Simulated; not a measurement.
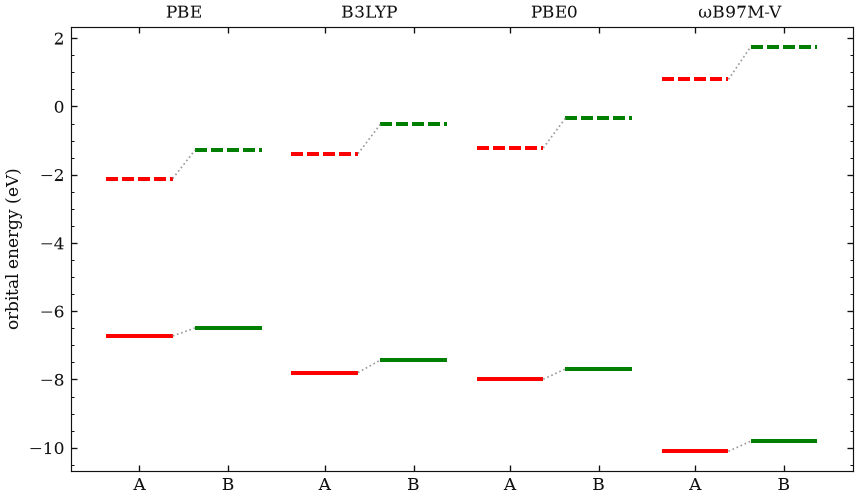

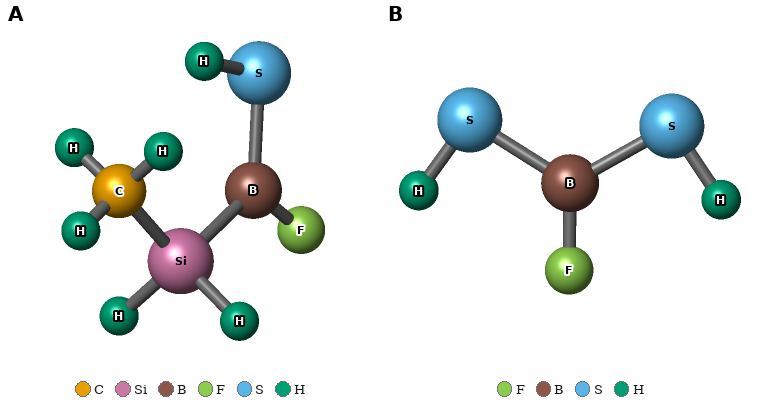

One change: A, CH₆BFSSi (SMILES C[SiH2]B(F)S), becomes B, BH₂S₂F (SMILES FB(S)S). CH₅Si (bound through Si) on B is replaced by SH. HOMO (solid) and LUMO (dashed) computed in def2-TZVPP at PBE0-D4/def2-TZVP geometries, both minima by their frequencies, gas phase. Empty levels above zero depend strongly on the basis.

**What does the change do to HOMO and LUMO?**

PBE: the HOMO rises by 0.23 eV, the LUMO rises by 0.83 eV, and the separation goes from 4.61 to 5.21 eV. B3LYP: the HOMO rises by 0.36 eV, the LUMO rises by 0.86 eV, and the separation goes from 6.41 to 6.91 eV. PBE0: the HOMO rises by 0.30 eV, the LUMO rises by 0.87 eV, and the separation goes from 6.78 to 7.35 eV. ωB97M-V: the HOMO rises by 0.30 eV, the LUMO rises by 0.95 eV, and the separation goes from 10.90 to 11.56 eV.

**Do the functionals agree on the effect?**

They agree on the direction for both levels; the HOMO shift lies between 0.23 and 0.36 eV and the LUMO shift between 0.83 and 0.95 eV, while the separations themselves differ by up to 6.3 eV between functionals.

Caveats: one conformer of each flexible molecule.
